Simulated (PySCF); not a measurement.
# What a change does: NMR shielding calculation on C$_{2}$HF$_{3}$

System: C$_{2}$HF$_{3}$ (Trifluoroethylene).
Method of the first run: GIAO WP04/pcSseg-1 NMR shielding, non-relativistic, IEF-PCM chloroform (PySCF 2.14.0).

The geometry comes from this level: PBE0-D3(BJ)/def2-SVP. Text and figures count atoms from 1; the logs count them from 0 in places.

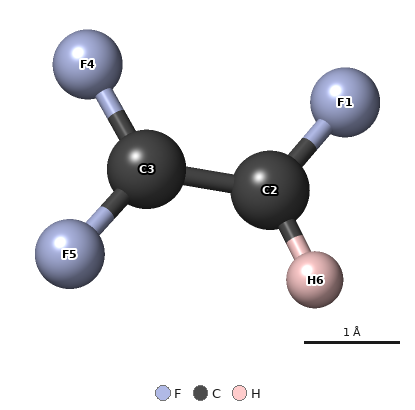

**Figure 1.** The input geometry (ball-and-stick view, seen at a tilt; atoms are numbered from 1 in the order of the input). Bond lengths as drawn: C–C 1.33 Å, C–F 1.31 to 1.33 Å and C–H 1.09 Å.

Input, the first run:
```
{"job": {"kind": "nmr", "xc": "WP04", "basis": "pcSseg-1", "solvent": "chloroform", "pop": false}, "charge": 0, "multiplicity": 1}
F      1.754644     0.164377     0.179602
C      0.564191    -0.407236     0.044659
C     -0.543551     0.322119    -0.050651
F     -0.584774     1.627508    -0.022981
F     -1.733196    -0.209797    -0.185986
H      0.545430    -1.496840     0.014441
```

The first line tells a small driver script what to run in PySCF; the rest is the geometry in Å.

Hardware: 1 CPU thread, shared host.

Output (the first run):
```
coarse grid: 6056 points
cycle   1  E = -382.8472190542  dE =  8.312e-01  |g| = 1.099e+00  |ddm| = 2.252e+00
cycle   2  E = -382.5325974195  dE =  3.146e-01  |g| = 1.803e+00  |ddm| = 1.469e+00
cycle   3  E = -383.0085676431  dE = -4.760e-01  |g| = 1.467e-01  |ddm| = 1.048e+00
cycle   4  E = -383.0122702962  dE = -3.703e-03  |g| = 6.881e-02  |ddm| = 1.429e-01
cycle   5  E = -383.0129893224  dE = -7.190e-04  |g| = 2.305e-02  |ddm| = 5.775e-02
cycle   6  E = -383.0130993147  dE = -1.100e-04  |g| = 6.158e-03  |ddm| = 1.882e-02
cycle   7  E = -383.0131071834  dE = -7.869e-06  |g| = 1.940e-03  |ddm| = 4.512e-03
final grid: 62600 points
cycle   8  E = -383.0749866654  dE = -3.164e-05  |g| = 6.432e-03  |ddm| = 1.562e-02
cycle   9  E = -383.0749732520  dE =  1.341e-05  |g| = 1.085e-02  |ddm| = 9.109e-03
cycle  10  E = -383.0749936488  dE = -2.040e-05  |g| = 6.021e-04  |ddm| = 5.926e-03
cycle  11  E = -383.0749937103  dE = -6.149e-08  |g| = 2.994e-04  |ddm| = 6.526e-04
cycle  12  E = -383.0749937285  dE = -1.818e-08  |g| = 5.203e-05  |ddm| = 2.361e-04
cycle  13  E = -383.0749937290  dE = -4.849e-10  |g| = 1.549e-05  |ddm| = 3.766e-05
converged SCF energy = -383.0749937290

GIAO shielding tensors (ppm)
atom      isotropic    diamagn.    paramagn.     s11        s22        s33       span
  0 F      378.474     472.979     -94.505    316.985    371.513    446.925    129.940
  1 C       42.689     250.327    -207.638    -11.648     57.810     81.906     93.553
  2 C        3.541     250.720    -247.179    -68.247     29.565     49.305    117.552
  3 F      276.433     474.650    -198.217    245.391    291.661    292.247     46.856
  4 F      301.966     474.955    -172.988    265.181    304.503    336.215     71.034
  5 H       24.772      28.482      -3.710     22.544     23.687     28.084      5.540
```

For the second run the input was changed thus:
```diff
-"xc": "WP04"
+"xc": "wB97X-D"
```

What does this change do to the results?

The total energies belong to different methods, so their difference says nothing on which is more stable or more accurate. The HOMO goes from −8.78 to −9.32 eV. The LUMO goes from −1.87 to 2.56 eV. The dipole moment goes from 1.61 to 1.49 D. Of all shieldings, the largest change is that of F1, by +21.8 ppm. The functional changes from WP04 to wB97X-D. Exact exchange removes part of the self-interaction error of semilocal functionals, which pushes filled and empty levels apart. The number of SCF iterations is the same.

Output (the second run):
```
coarse grid: 6056 points
cycle   1  E = -375.9969175510  dE =  8.902e-01  |g| = 7.698e-01  |ddm| = 2.153e+00
cycle   2  E = -375.9858575703  dE =  1.106e-02  |g| = 8.794e-01  |ddm| = 7.861e-01
cycle   3  E = -376.0993870255  dE = -1.135e-01  |g| = 5.293e-02  |ddm| = 4.207e-01
cycle   4  E = -376.0997924923  dE = -4.055e-04  |g| = 1.633e-02  |ddm| = 3.326e-02
cycle   5  E = -376.0998406471  dE = -4.815e-05  |g| = 7.717e-03  |ddm| = 1.645e-02
cycle   6  E = -376.0998507800  dE = -1.013e-05  |g| = 1.421e-03  |ddm| = 4.734e-03
cycle   7  E = -376.0998513769  dE = -5.969e-07  |g| = 4.161e-04  |ddm| = 2.136e-03
final grid: 62600 points
cycle   8  E = -376.1473980723  dE = -8.119e-05  |g| = 6.493e-03  |ddm| = 2.537e-02
cycle   9  E = -376.1473982925  dE = -2.202e-07  |g| = 6.553e-03  |ddm| = 6.785e-03
cycle  10  E = -376.1474037033  dE = -5.411e-06  |g| = 4.955e-04  |ddm| = 2.917e-03
cycle  11  E = -376.1474037531  dE = -4.978e-08  |g| = 1.800e-04  |ddm| = 4.639e-04
cycle  12  E = -376.1474037601  dE = -6.964e-09  |g| = 3.383e-05  |ddm| = 1.572e-04
cycle  13  E = -376.1474037604  dE = -3.250e-10  |g| = 1.988e-05  |ddm| = 4.095e-05
converged SCF energy = -376.1474037604

GIAO shielding tensors (ppm)
atom      isotropic    diamagn.    paramagn.     s11        s22        s33       span
  0 F      400.249     470.122     -69.874    321.834    405.916    472.996    151.162
  1 C       58.304     249.468    -191.164      4.842     76.830     93.241     88.399
  2 C       17.790     249.593    -231.803    -57.631     49.227     61.773    119.404
  3 F      283.081     472.106    -189.025    251.315    292.065    305.864     54.549
  4 F      310.405     472.482    -162.076    274.629    309.852    346.735     72.106
  5 H       24.476      28.229      -3.753     22.178     23.580     27.669      5.491
```

The two runs side by side:

| quantity | the first run | the second run |
| --- | --- | --- |
| outcome | converged | converged |
| total energy (hartree) | −383.074994 | −376.147404 |
| HOMO (eV) | −8.78 | −9.32 |
| LUMO (eV) | −1.87 | 2.56 |
| dipole moment (D) | 1.61 | 1.49 |
| shielding of F1 (ppm) | 378.5 | 400.2 |
| shielding of C2 (ppm) | 42.7 | 58.3 |
| shielding of C3 (ppm) | 3.5 | 17.8 |
| shielding of F4 (ppm) | 276.4 | 283.1 |
| shielding of F5 (ppm) | 302.0 | 310.4 |
| shielding of H6 (ppm) | 24.8 | 24.5 |
| SCF iterations | 13 | 13 |
| basis functions | 90 | 90 |
| wall time (shared host) | 3.2 s | 3.9 s |
